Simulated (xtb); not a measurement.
Geometry relaxation of CH6BClGe (part 1 of 3)

- system: CH6BClGe, SMILES B[CH2][GeH2][Cl]
- method: GFN2-xTB (xtb 6.7.1 later snapshot)

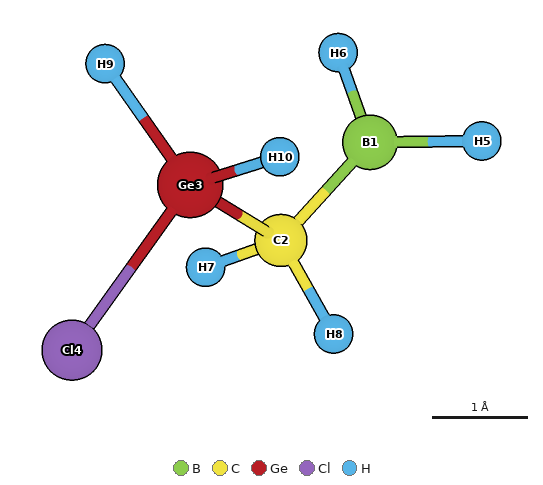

**Figure 1.** The structure as given in the input (ball-and-stick view, seen at a tilt; atoms are numbered from 1 in the order of the input). Sticks mark near contacts. Bond lengths as drawn: B–C 1.47 Å, B–H 1.23 to 1.24 Å, Cl–Ge 2.27 Å, C–Ge 1.99 Å, C–H 1.01 to 1.17 Å and Ge–H 1.54 to 1.58 Å.

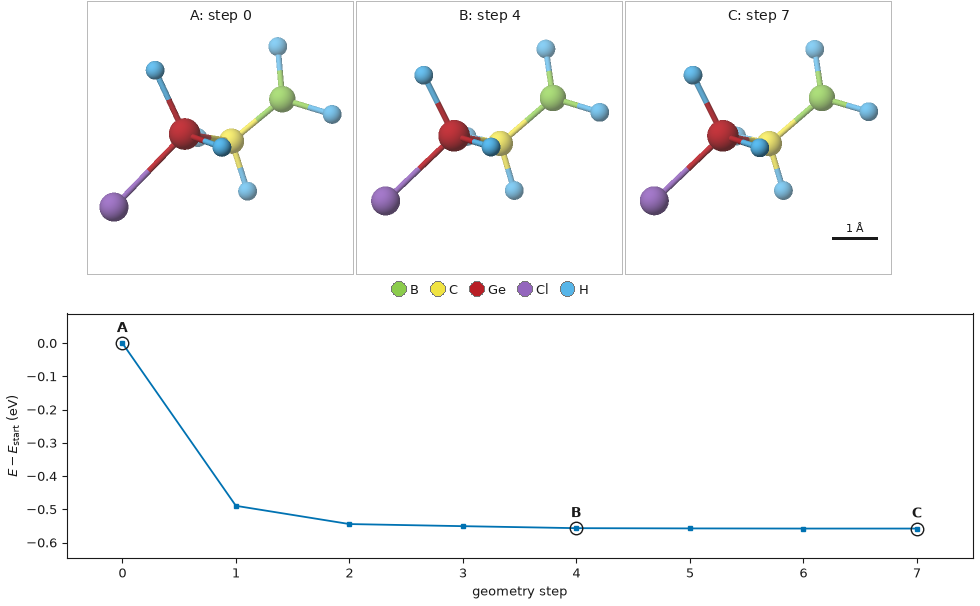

**Figure 2.** Frames of the relaxation (ball-and-stick view, seen at a tilt) above the curves, on which the letters mark them (steps are counted from 0).

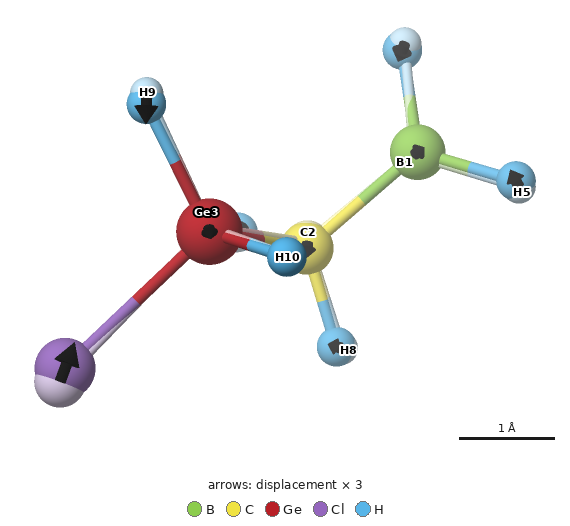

**Figure 3.** Start (faint) and end (solid) with the displacements as black arrows, magnified 3 times (ball-and-stick view, seen at a tilt). The two geometries are laid on each other by the best rigid fit. The largest move after the best rigid fit is that of Cl4, 0.15 Å. By element the largest moves are Cl 0.15 Å, H 0.11 Å, C 0.06 Å, B 0.05 Å, Ge 0.05 Å. Among the contacts that change: Ge3–Cl4 2.265 → 2.107 Å, B1–C2 1.467 → 1.551 Å, C2–H8 1.171 → 1.091 Å, C2–H7 1.014 → 1.092 Å. Among the angles that change: B1–C2–H7 121.5° → 113.9°, Ge3–C2–H7 99.7° → 105.0°, H5–B1–H6 115.8° → 119.7°. After 7 geometry steps the energy has fallen by 0.558 eV. (Atoms are counted from 1 in the order of the input.)

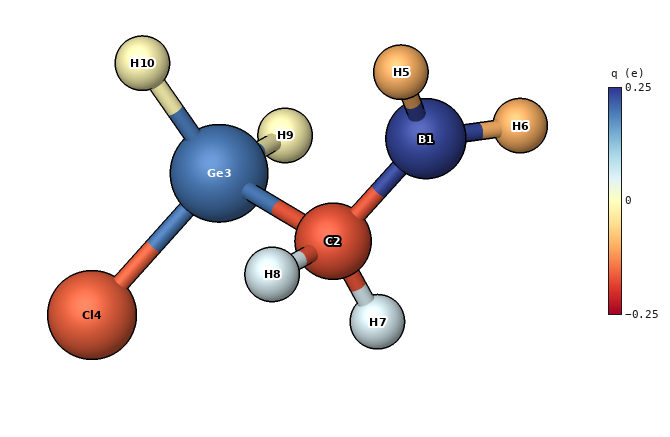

**Figure 4.** Mulliken charges, as the colour of each atom (ball-and-stick view, seen at a tilt; atoms are numbered from 1 in the order of the input). By element: B +0.24, C −0.17, Ge +0.20, Cl −0.16 and H −0.09 to +0.05 e.

The input that produced these results follows, with the program's output.

Input file (input.xyz)
```
10
CH6BClGe
B     -1.571080     0.511850    -0.041700
C     -0.523150    -0.435060    -0.437430
Ge     1.204280     0.010550     0.447560
Cl     2.800650    -1.356590    -0.397230
H     -1.769850     1.552680    -0.692640
H     -2.233540     0.387490     0.983140
H     -0.584330    -1.420460    -0.206140
H     -0.296890    -0.377620    -1.584670
H      1.141820    -0.101700     2.017940
H      1.717040     1.416010     0.103150
```

File xtb.inp
```
$opt
   engine=rf
$end
```

Run as:
```bash
xtb input.xyz --input xtb.inp --gfn 2 -o normal | tee run.log
```

Log
```
* xtb version 6.7.1
   ID    Z sym.   atoms
    1    5 B      1
    2    6 C      2
    3   32 Ge     3
    4   17 Cl     4
    5    1 H      5-10

           -------------------------------------------------
          |                Calculation Setup                |
           -------------------------------------------------

          program call               : xtb input.xyz --input xtb.inp --gfn 2 -o normal
          coordinate file            : input.xyz
          omp threads                :                     1

           -------------------------------------------------
          |                 G F N 2 - x T B                 |
           -------------------------------------------------

      * Hamiltonian:
        H0-scaling (s, p, d)           1.850000    2.230000    2.230000
        zeta-weighting                 0.500000
      * Dispersion:
        s8                             2.700000
        a1                             0.520000
        a2                             5.000000
        s9                             5.000000
      * Repulsion:
        kExp                           1.500000    1.000000
        rExp                           1.000000
      * Coulomb:
        alpha                          2.000000
        third order                    shell-resolved
        anisotropic                    true
        a3                             3.000000
        a5                             4.000000
        cn-shift                       1.200000
        cn-exp                         4.000000
        max-rad                        5.000000

          ...................................................
          :                      SETUP                      :
          :.................................................:
          :  # basis functions                  34          :
          :  # atomic orbitals                  32          :
          :  # shells                           16          :
          :  # electrons                        24          :
          :  max. iterations                   250          :
          :  Hamiltonian                  GFN2-xTB          :
          :  restarted?                      false          :
          :  GBSA solvation                  false          :
          :  PC potential                    false          :
          :  electronic temp.          300.0000000     K    :
          :  accuracy                    1.0000000          :
          :  -> integral cutoff          0.2500000E+02      :
          :  -> integral neglect         0.1000000E-07      :
          :  -> SCF convergence          0.1000000E-05 Eh   :
          :  -> wf. convergence          0.1000000E-03 e    :
          :  Broyden damping             0.4000000          :
          :  net charge                          0          :
          :  unpaired electrons                  0          :
          ...................................................

 iter      E             dE          RMSdq      gap      omega  full diag
   1    -12.6884814 -0.126885E+02  0.878E+00    4.40       0.0  T
   2    -12.7459115 -0.574301E-01  0.128E+01    2.50       1.0  T
   3    -12.9925071 -0.246596E+00  0.690E+00    3.60       1.0  T
   4    -12.9282788  0.642282E-01  0.507E+00    3.65       1.0  T
   5    -13.0066286 -0.783498E-01  0.120E+00    4.22       1.0  T
   6    -13.0107006 -0.407193E-02  0.171E-01    4.31       1.0  T
   7    -13.0106893  0.112233E-04  0.133E-01    4.31       1.0  T
   8    -13.0106779  0.114086E-04  0.693E-02    4.32       1.0  T
   9    -13.0107087 -0.307721E-04  0.398E-02    4.31       1.0  T
  10    -13.0107127 -0.405147E-05  0.139E-02    4.31       2.3  T
  11    -13.0107132 -0.449051E-06  0.602E-03    4.31       5.3  T
  12    -13.0107126  0.621559E-06  0.121E-02    4.31       2.6  T
  13    -13.0107133 -0.683945E-06  0.282E-03    4.31      11.2  T
  14    -13.0107133 -0.354182E-07  0.101E-03    4.31      31.4  T
  15    -13.0107133 -0.677119E-08  0.541E-04    4.31      58.4  T
  16    -13.0107133 -0.286178E-09  0.296E-04    4.31     107.0  T

   *** convergence criteria satisfied after 16 iterations ***

         #    Occupation            Energy/Eh            Energy/eV
      -------------------------------------------------------------
         1        2.0000           -1.0451224             -28.4392
       ...           ...                  ...                  ...
         6        2.0000           -0.4604072             -12.5283
         7        2.0000           -0.4565231             -12.4226
         8        2.0000           -0.4494321             -12.2297
         9        2.0000           -0.4385816             -11.9344
        10        2.0000           -0.4263365             -11.6012
        11        2.0000           -0.4224912             -11.4966
        12        2.0000           -0.4204680             -11.4415 (HOMO)
        13                         -0.2621398              -7.1332 (LUMO)
        14                         -0.1755560              -4.7771
        15                         -0.1149110              -3.1269
        16                         -0.1092228              -2.9721
        17                         -0.0929626              -2.5296
       ...                                ...                  ...
        32                          1.1094938              30.1909
      -------------------------------------------------------------
                  HL-Gap            0.1583282 Eh            4.3083 eV
             Fermi-level           -0.3413039 Eh           -9.2874 eV

 SCC (total)                   0 d,  0 h,  0 min,  0.005 sec
 SCC setup                      ...        0 min,  0.000 sec (  1.162%)
 Dispersion                     ...        0 min,  0.000 sec (  0.595%)
 classical contributions        ...        0 min,  0.000 sec (  0.129%)
 integral evaluation            ...        0 min,  0.001 sec ( 11.867%)
 iterations                     ...        0 min,  0.003 sec ( 63.921%)
 molecular gradient             ...        0 min,  0.001 sec ( 20.929%)
 printout                       ...        0 min,  0.000 sec (  1.176%)

         :::::::::::::::::::::::::::::::::::::::::::::::::::::
         ::                     SUMMARY                     ::
         :::::::::::::::::::::::::::::::::::::::::::::::::::::
         :: total energy             -12.917456986975 Eh    ::
         :: gradient norm              0.137281967359 Eh/a0 ::
         :: HOMO-LUMO gap              4.308330797483 eV    ::
         ::.................................................::
         :: SCC energy               -13.010708425304 Eh    ::
         :: -> isotropic ES            0.017279132049 Eh    ::
         :: -> anisotropic ES          0.004250587613 Eh    ::
         :: -> anisotropic XC          0.002511308852 Eh    ::
         :: -> dispersion             -0.005756879306 Eh    ::
         :: repulsion energy           0.093251438329 Eh    ::
         :: add. restraining           0.000000000000 Eh    ::
         :: total charge               0.000000000000 e     ::
         :::::::::::::::::::::::::::::::::::::::::::::::::::::

      -----------------------------------------------------------
     |                   =====================                   |
     |                        A N C O P T                        |
     |                   =====================                   |
     |               Approximate Normal Coordinate               |
     |                Rational Function Optimizer                |
      -----------------------------------------------------------

          ...................................................
          :                      SETUP                      :
          :.................................................:
          :   optimization level            normal          :
          :   max. optcycles                   200          :
          :   ANC micro-cycles                  20          :
          :   degrees of freedom                24          :
          :.................................................:
          :   RF solver                   davidson          :
          :   write xtbopt.log                true          :
          :   linear?                        false          :
          :   energy convergence         0.5000000E-05 Eh   :
          :   grad. convergence          0.1000000E-02 Eh/α :
          :   maximum RF displ.          1.0000000          :
          :   Hlow (freq-cutoff)         0.1000000E-01      :
          :   Hmax (freq-cutoff)         5.0000000          :
          :   S6 in model hess.         20.0000000          :
          ...................................................

generating ANC from exact Hessian ...
Using Lindh-Hessian (1995)
 Shifting diagonal of input Hessian by    9.4824321637282313E-003
 Lowest  eigenvalues of input Hessian
    0.000000    0.000000    0.000000    0.000000    0.000000    0.000000
    0.010000    0.011073    0.012066    0.012423    0.013007    0.017176
    0.018241    0.019796    0.029786    0.037296    0.043827    0.058818
 Highest eigenvalues
    0.406317    0.480184    0.682537    0.722428    1.063234    1.395442

........................................................................
.............................. CYCLE    1 ..............................
........................................................................

 iter      E             dE          RMSdq      gap      omega  full diag
   1    -13.0107133 -0.130107E+02  0.983E-05    4.31       0.0  T
   2    -13.0107133  0.961364E-11  0.954E-05    4.31     331.6  T
   3    -13.0107133 -0.315641E-10  0.278E-05    4.31    1138.4  T
     SCC iter.                  ...        0 min,  0.001 sec
     gradient                   ...        0 min,  0.001 sec
 * total energy  :   -12.9174570 Eh     change       -0.4343903E-09 Eh
   gradient norm :     0.1372811 Eh/α   predicted     0.0000000E+00 (-100.00%)
   displ. norm   :     0.3578251 α      lambda       -0.2876390E-01
   maximum displ.:     0.1631508 α      in ANC's #15, #11, #23, ...
```

Time and hardware: the xtb run behind this (10 atoms in its input) took 0.05 s of wall time on one thread of Arm Neoverse V2. The host was shared, so the time is rough.
